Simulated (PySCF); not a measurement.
# NMR shielding calculation, with input and output: C3H8F3PSi2

C3H8F3PSi2, computed with GIAO PBE0/pcSseg-1 NMR shielding, non-relativistic, IEF-PCM benzene (PySCF 2.14.0).

The geometry comes from this level: PBE0-D3(BJ)/def2-SVP. It belongs to a series of runs on one base structure; here: solvent benzene. Figures and captions count atoms from 1; the log counts them from 0 in places.

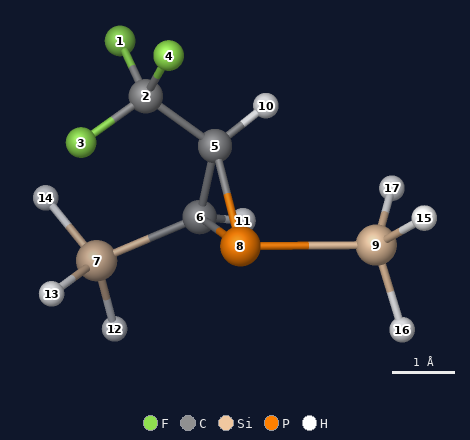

The structure as given in the input (ball-and-stick view, seen at a tilt; atoms are numbered from 1 in the order of the input).

### The input
```
{"job": {"kind": "nmr", "xc": "PBE0", "basis": "pcSseg-1", "solvent": "benzene", "pop": false}, "charge": 0, "multiplicity": 1}
F     -2.500818     1.166146    -1.006824
C     -1.623743     1.354767    -0.013213
F     -2.164457     0.830872     1.093829
F     -1.508362     2.668827     0.171026
C     -0.300315     0.731897    -0.347190
C     -0.058107    -0.730710    -0.152083
Si    -1.243224    -1.976111     0.633854
P      0.908139     0.374370     1.023583
Si     2.799943     0.617534    -0.209332
H      0.091994     1.169672    -1.271945
H      0.513565    -1.190527    -0.968846
H     -0.549603    -3.296773     0.552433
H     -1.524701    -1.657768     2.060254
H     -2.520923    -2.051922    -0.136623
H      3.391324     1.970616     0.015490
H      3.788784    -0.418198     0.216292
H      2.480752     0.439091    -1.661574
```

The first line tells a small driver script what to run in PySCF; the rest is the geometry in Å.

Launch command:
```bash
OMP_NUM_THREADS=1 python <driver script> task.json out
```

### Log
```
coarse grid: 16352 points
cycle   1  E = -1337.9274977503  dE =  1.060e+00  |g| = 8.554e-01  |ddm| = 3.822e+00
cycle   2  E = -1337.8191457460  dE =  1.084e-01  |g| = 1.229e+00  |ddm| = 1.027e+00
cycle   3  E = -1338.0505837115  dE = -2.314e-01  |g| = 5.662e-02  |ddm| = 6.182e-01
cycle   4  E = -1338.0509060349  dE = -3.223e-04  |g| = 3.799e-02  |ddm| = 8.159e-02
cycle   5  E = -1338.0512315685  dE = -3.255e-04  |g| = 8.663e-03  |ddm| = 4.227e-02
cycle   6  E = -1338.0512490988  dE = -1.753e-05  |g| = 2.641e-03  |ddm| = 1.291e-02
cycle   7  E = -1338.0512507862  dE = -1.687e-06  |g| = 7.882e-04  |ddm| = 3.474e-03
final grid: 147192 points
cycle   8  E = -1338.1229107222  dE = -4.652e-05  |g| = 6.546e-03  |ddm| = 3.309e-02
cycle   9  E = -1338.1228965819  dE =  1.414e-05  |g| = 1.021e-02  |ddm| = 1.507e-02
cycle  10  E = -1338.1229205958  dE = -2.401e-05  |g| = 6.368e-04  |ddm| = 9.871e-03
cycle  11  E = -1338.1229206790  dE = -8.327e-08  |g| = 2.683e-04  |ddm| = 1.049e-03
cycle  12  E = -1338.1229206949  dE = -1.589e-08  |g| = 9.345e-05  |ddm| = 2.832e-04
cycle  13  E = -1338.1229206964  dE = -1.517e-09  |g| = 1.948e-05  |ddm| = 7.968e-05
cycle  14  E = -1338.1229206965  dE = -7.867e-11  |g| = 4.127e-06  |ddm| = 2.678e-05
```

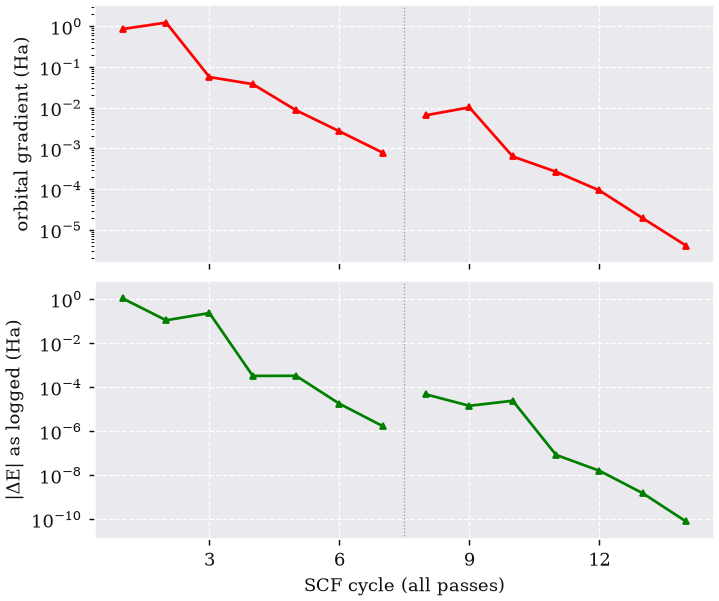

Convergence of the self-consistent field: orbital gradient and size of the energy change against the SCF cycle. The dotted line marks the change from a coarse to the final integration grid. The first 7 cycles use a coarse grid, the final grid takes over at cycle 8, and the field converges after 14 cycles in all.

```
converged SCF energy = -1338.1229206965

GIAO shielding tensors (ppm)
atom      isotropic    diamagn.    paramagn.     s11        s22        s33       span
  0 F      248.809     473.159    -224.350    160.401    249.529    336.496    176.095
  1 C       51.983     243.781    -191.798     43.550     50.565     61.834     18.284
  2 F      266.910     476.156    -209.246    186.590    275.389    338.751    152.160
  3 F      251.233     471.438    -220.205    167.218    248.449    338.033    170.814
  4 C      152.203     258.904    -106.701    118.579    146.305    191.724     73.145
  5 C      179.093     260.857     -81.763    146.620    186.287    204.373     57.753
  6 Si     409.559     879.106    -469.548    368.508    401.204    458.964     90.456
  7 P      615.753     967.597    -351.844    370.209    544.542    932.509    562.300
  8 Si     395.153     879.984    -484.831    325.638    398.086    461.735    136.097
  9 H       28.991      33.179      -4.187     22.097     28.420     36.458     14.361
 10 H       30.383      33.839      -3.455     23.111     27.649     40.390     17.279
 11 H       26.986      28.185      -1.199     23.403     24.617     32.939      9.536
 12 H       27.380      28.355      -0.975     23.665     25.994     32.482      8.817
 13 H       26.895      28.124      -1.230     22.663     25.246     32.775     10.112
 14 H       27.017      28.409      -1.392     23.362     24.337     33.353      9.991
 15 H       27.160      28.621      -1.460     23.468     24.682     33.332      9.864
 16 H       28.087      29.686      -1.599     24.032     26.855     33.374      9.343
```

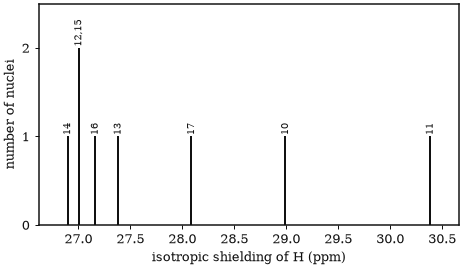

Isotropic shieldings of the hydrogen nuclei in this fixed geometry, labelled by atom number; shielding grows to the right, so chemical shift grows to the left. The least shielded is H14 (26.9 ppm), the most shielded H11 (30.4 ppm).

### Results in brief

```tsv
quantity	value
outcome	converged
total energy	−1338.122921 hartree
HOMO	−7.58 eV
LUMO	−0.56 eV
dipole moment	2.95 D
isotropic shielding, F	248.8 to 266.9 ppm
isotropic shielding, C	52.0 to 179.1 ppm
isotropic shielding, Si	395.2 to 409.6 ppm
isotropic shielding, P	615.8 ppm
isotropic shielding, H	26.9 to 30.4 ppm
hardware	1 CPU thread, shared host
wall time	38 s
peak memory	1.1 GiB
```

Hardware: one thread of Arm Neoverse V2. The machine was shared with other jobs.
